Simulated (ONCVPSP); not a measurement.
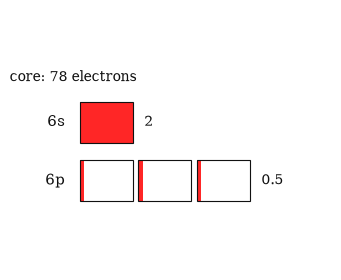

*The valence shells of the reference configuration: a box for each of the 2l + 1 orbitals, shaded by the share of the shell that is filled, with the electron count at the right.*

Pb: pseudopotential generation

- system: lead (Pb, Z = 82), core [Xe] 4f14 5d10, reference valence 6s2 6p0.5 (an ion of charge +1.5), valence charge 4.
- method: ONCV potential, PBE, fully relativistic, made with ONCVPSP 4.0.1

### Input file
```
# ATOM AND REFERENCE CONFIGURATION
# atsym  z   nc   nv     iexc    psfile
  Pb 82.00   13    2        4      upf
#
#   n    l    f
    1    0    2.00
    2    0    2.00
    2    1    6.00
    3    0    2.00
    3    1    6.00
    3    2   10.00
    4    0    2.00
    4    1    6.00
    4    2   10.00
    4    3   14.00
    5    0    2.00
    5    1    6.00
    5    2   10.00
    6    0    2.00
    6    1    0.50
#
# PSEUDOPOTENTIAL AND OPTIMIZATION
# lmax
    2
#
#   l,   rc,      ep,       ncon, nbas, qcut
    0    1.50    0.00    4    7    5.10
    1    2.15    0.00    5    9    4.30
    2    1.75    0.28    4    8    6.20
#
# LOCAL POTENTIAL
# lloc, lpopt,  rc(5),   dvloc0
    0    5    1.50    0.00
#
# VANDERBILT-KLEINMAN-BYLANDER PROJECTORs
# l, nproj, debl
    0    0    1.80
    1    3    2.80
    2    2    2.60
#
# MODEL CORE CHARGE
# icmod, fcfact, rcfact
    3    3.25    1.30
#
# LOG DERIVATIVE ANALYSIS
# epsh1, epsh2, depsh
   -2.00    5.00    0.02
#
# OUTPUT GRID
# rlmax, drl
    6.00    0.01
#
# TEST CONFIGURATIONS
# ncnf
    4
# nvcnf
#   n    l    f
    2
    6    0    2.00
    6    1    2.00
#
    2
    6    0    2.00
    6    1    1.00
#
    2
    6    0    2.00
    6    1    0.00
#
    2
    6    0    0.00
    6    1    4.00
#
```

Hardware: 1 CPU thread, shared host.

Launched with:
```bash
oncvpspr.x < Pb.dat > Pb.out
```

### Log (extracts)
```
ONCVPSP  (Optimized Norm-Conservinng Vanderbilt PSeudopotential)
relativistic version 4.0.1

#   n    l    f        energy (Ha)
    1    0    2.00    -3.2337085D+03
    2    0    2.00    -5.7822844D+02
    2    1    6.00    -4.7474446D+02    -5.5522414D+02
    3    0    2.00    -1.3912286D+02
    3    1    6.00    -1.1080331D+02    -1.2876024D+02
    3    2   10.00    -8.9987169D+01    -9.3807325D+01
    4    0    2.00    -3.1840207D+01
    4    1    6.00    -2.2962402D+01    -2.7357790D+01
    4    2   10.00    -1.4851789D+01    -1.5671909D+01
    4    3   14.00    -5.2306121D+00    -5.4154895D+00
    5    0    2.00    -5.7265940D+00
    5    1    6.00    -3.3781496D+00    -4.1990108D+00
    5    2   10.00    -1.1812607D+00    -1.2768621D+00
    6    0    2.00    -8.5294380D-01
    6    1    0.50    -4.7367234D-01    -5.4904010D-01

Reference configufation results
  iterations    20
  all-electron total energy (Ha)   -2.09281019D+04

Begin loop to  construct optimized pseudo wave functions
and semi-local pseudopoentials for all angular momenta

Calculating optimized projector #   1

 for l=   0

    Fraction of norm inside rc  0.141386
    Optimizing pswf for qcut=   5.11 a_B^-1,  ecut=  13.05 Ha

optimize: ERROR ps0norm > uunorm, code will stop
```

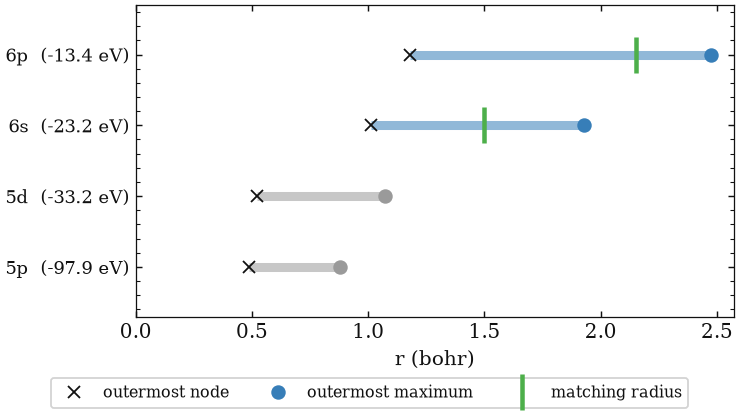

*Outer shells of the all-electron reference atom: each bar runs from the outermost node (or the nucleus) to the outermost maximum of u(r); the tick is the radius chosen for the pseudo-wave. Shells without a tick have no pseudo-wave of their own. Levels, nodes and maxima are from ld1.x, scalar-relativistic.*

- Radii against the shells: 6s: 1.50 bohr, between node and maximum; 6p: 2.15 bohr, between node and maximum.

### Outcome

```
quantity                value
 outcome  ended with an error
```

### What went wrong

The generator stopped with the message “optimize: ERROR ps0norm > uunorm, code will stop”. In words: the continuity conditions at rc already need more norm inside rc than the all-electron wave has, so norm conservation cannot be met. It was at work on the s channel when it stopped.

The ONCVPSP run behind this lasted 0.23 s of wall time on one thread (processor not recorded).
